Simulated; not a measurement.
# ScAlN₂: infrared lines

ScAlN₂ (space group R3̄m, No. 166); a = 3.032 Å and c = 14.681 Å. Zone-centre modes computed with PBEsol by linear response (a plane-wave cutoff of 420 eV and 9 × 9 × 9 k-points). Each line is drawn with a width of 10 cm⁻¹, chosen for the plot; the lines are those of transverse modes, and the longitudinal ones of polar modes lie higher.

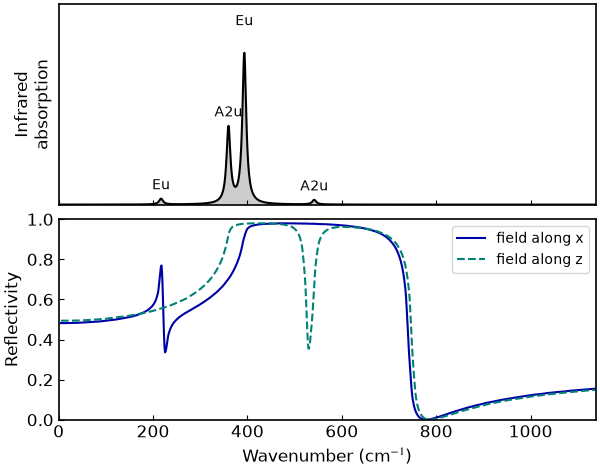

Of the 12 modes at the zone centre three are acoustic. The other 9 lie at six frequencies. The strongest infrared line is the Eu one at 393.4 cm⁻¹. With the field along x more than 80 % of the light is reflected from about 380 to 725 cm⁻¹: the reststrahlen band. The reflectivity treats each mode as an oscillator whose damping is assumed to be 2 % of its frequency.

```
frequency (cm⁻¹)  modes  symmetry  infrared (strongest = 100)
           217.1      2        Eu                         3.9
           359.9      1       A2u                          50
           393.4      2        Eu                         100
           460.2      2        Eg                           0
           541.6      1       A2u                         3.1
           680.1      1       A1g                           0
```

The structure was drawn up for calculations; no measured crystal of this kind stands behind it.

Run time: 50 s on 4 threads of Arm Neoverse V2, shared host (DFPT phonons, PBEsol, ScAlN2, 4 atoms, k-mesh 9×9×9, cutoff 420 eV).
